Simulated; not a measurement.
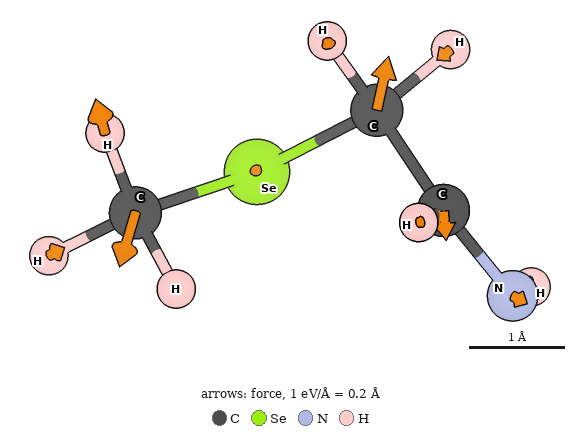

Starting geometry of C$_{3}$H$_{7}$NSe (coarse preliminary run) with the computed forces as orange arrows. A ball-and-stick model, seen face on.

The start comes from a force field.

These are results of RKS PBE-D4/def2-SVP, not measurements. (force threshold 0.03 eV/Å; at most 200 steps)

Q: What follows when this structure is relaxed?

A: It isn't relaxed: the largest force vector, on a C atom, is 3.58 eV/Å. The final displacements have little in common with the starting forces (cosine between the two patterns 0.12). The atom that moves furthest after the best rigid fit is an H atom (1.36 Å). Largest moves by element: H 1.36 Å, N 0.51 Å, Se 0.27 Å, C 0.25 Å. Near-neighbour distances that change, for instance: C–H 1.047 → 1.107 Å, C–C 1.461 → 1.519 Å, C–H 1.149 → 1.107 Å, C–Se 1.935 → 1.964 Å. Bond angles that change, for instance: C–N–H 117.4° → 108.0°, C–Se–C 91.0° → 96.5°, C–C–N 124.6° → 128.7°. Among other motions, groups turn about C–C by about 55°. Over 17 accepted moves (19 points after the start) the energy falls by 0.498 eV. Largest force component: 2.7 eV/Å at the start, 0.027 eV/Å at the end. The line search rejected the trial steps at points 14, 17 of the run, counted from 0. Cost: 26 s on 4 threads of Arm Neoverse V2 (shared host).
